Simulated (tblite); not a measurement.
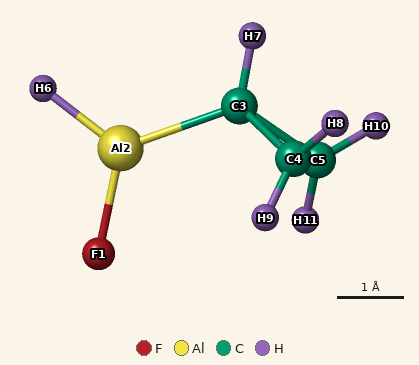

The structure (ball-and-stick view, seen at a tilt; atoms are numbered from 1 in the order of the input). Sticks mark near contacts.

**Run report: C3H6AlF, dissociation calculation**

System: C3H6AlF, SMILES [F][AlH][CH]1CC1.
Method: GFN1-xTB, R-SCC (tblite 0.8.0).

The geometry comes from this level: GFN2-xTB.

### The program's output
```
whole molecule: E = -16.03116376 Eh
fragment a: F Al C C C H H H H H   fragment b: H
a(+0, 1) + b(+0, 1): E(a) = -15.407978, E(b) = -0.401429 Eh, snapping energy 6.034 eV
a(+1, 0) + b(-1, 0): E(a) = -14.918927, E(b) = -0.567809 Eh, snapping energy 14.815 eV
```

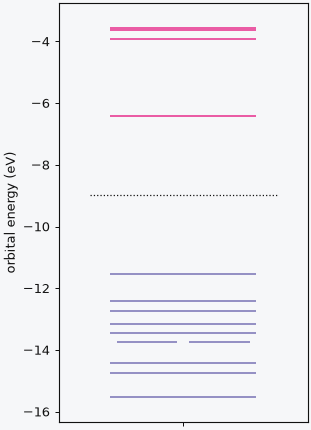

Orbital energies near the frontier; the dotted line parts filled from empty levels, and levels within 0.02 eV of each other stand side by side. Highest filled −11.55 eV, lowest empty −6.42 eV, 5.13 eV apart.

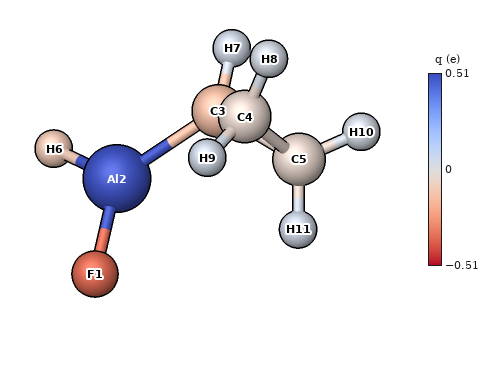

Mulliken charges, as the colour of each atom (ball-and-stick view, seen at a tilt; atoms are numbered from 1 in the order of the input). By element: F −0.35, Al +0.49, C −0.14 to −0.04 and H −0.10 to +0.04 e.

This output came from the following input.

### Input file (script.py)
```python
import json
import numpy as np
from tblite.interface import Calculator

symbols = ["F", "Al", "C", "C", "C", "H", "H", "H", "H", "H", "H"]
numbers = np.array([9, 13, 6, 6, 6, 1, 1, 1, 1, 1, 1])
positions = np.array([  # bohr
    [-4.080164, 3.209681, 0.289752],
    [-1.115430, 3.161153, 1.248826],
    [1.112066, 0.256568, 0.482863],
    [-0.043974, -2.371266, 0.418348],
    [0.724691, -1.152903, -1.988578],
    [-0.289204, 5.490429, 2.727196],
    [3.069690, 0.278413, 1.120475],
    [1.065220, -3.931915, 1.127600],
    [-2.049521, -2.559351, 0.783651],
    [2.371398, -1.860983, -2.967078],
    [-0.764772, -0.519826, -3.243072],
])

def run(atoms, charge, uhf):
    tb = Calculator("GFN1-xTB", numbers[atoms], positions[atoms], charge=charge, uhf=uhf)
    tb.set("verbosity", 0)
    return tb.singlepoint()

sp = run(list(range(len(numbers))), 0, 0)
a, b = [0, 1, 2, 3, 4, 5, 7, 8, 9, 10], [6]  # atoms on either side of the bond
channels = [[0, 1, 0, 1], [1, 0, -1, 0]]  # charge and unpaired electrons of a, then of b
print(f"whole molecule: E = {sp.get('energy'):.8f} Eh")
print("fragment a:", " ".join(symbols[i] for i in a), "  fragment b:", " ".join(symbols[i] for i in b))
de = []
for qa, na, qb, nb in channels:
    ea, eb = run(a, qa, na).get("energy"), run(b, qb, nb).get("energy")
    de.append(float(ea + eb - sp.get("energy")))
    print(f"a({qa:+d}, {na}) + b({qb:+d}, {nb}): E(a) = {ea:.6f}, E(b) = {eb:.6f} Eh, snapping energy {de[-1] * 27.211386:.3f} eV")
out = {k: np.asarray(sp.get(k)).tolist() for k in ("energy", "gradient", "charges", "dipole", "orbital-energies", "orbital-occupations")}
out.update(symbols=symbols, positions=(positions * 0.529177210903).tolist(), snap=de)
json.dump(out, open("results.json", "w"))
```

Run as:
```bash
python script.py
```

### Summary

| quantity | value |
| --- | --- |
| outcome | converged |
| total energy | −16.031164 hartree |
| basis functions | 37 |
| largest force | 0.751 eV/Å |
| HOMO | −11.55 eV |
| LUMO | −6.42 eV |
| dipole moment | 2.59 D |
| hardware | 1 thread of Intel Xeon @ 2.50GHz (Skylake/Cascade Lake), 189 GiB of memory available, shared host |
| wall time | 0.67 s |
| peak memory | 0.07 GiB |
